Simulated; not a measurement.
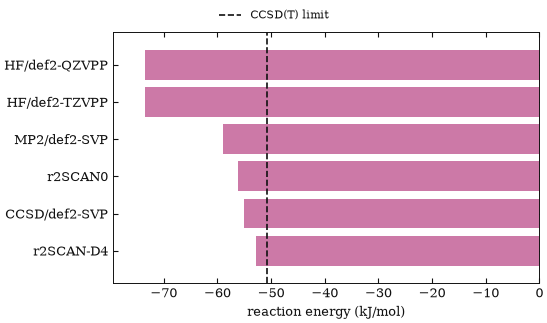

Electronic reaction energy of Ge₂H₄Cl₂ ([Cl][GeH2][GeH2][Cl]) + HBr (Br) → GeH₂BrCl ([Cl][GeH2][Br]) + GeH₃Cl ([Cl][GeH3]) (SMILES in brackets) at several levels (functionals in def2-TZVPP unless a basis is named), isolated molecules at PBE0-D4 triple-zeta geometries, minima by their frequencies, no zero-point or thermal terms. The line is frozen-core CCSD(T) at the basis limit (MP2 extrapolated from triple and quadruple zeta, plus CCSD(T) less MP2 in a smaller set). No dispersion term is added to r2SCAN0. The distance of MP2/def2-SVP and CCSD/def2-SVP to the limit includes basis error.

What range do the values span, the line included?

From −73.6 kJ/mol (HF/def2-QZVPP) to −50.7 kJ/mol (CCSD(T) limit).

Give the values.

| level | kJ/mol | less CCSD(T) limit |
| --- | --- | --- |
| HF/def2-QZVPP | −73.6 | −22.9 |
| HF/def2-TZVPP | −73.5 | −22.8 |
| MP2/def2-SVP | −58.9 | −8.3 |
| r2SCAN0 | −56.1 | −5.4 |
| CCSD/def2-SVP | −55.0 | −4.3 |
| r2SCAN-D4 | −52.8 | −2.1 |
| CCSD(T) limit | −50.7 | 0.0 |

Known limits of this run: no scalar relativity up to krypton; outer-core shells are correlated without core-valence functions, which makes the correlated values less sure; one conformer of each flexible molecule.
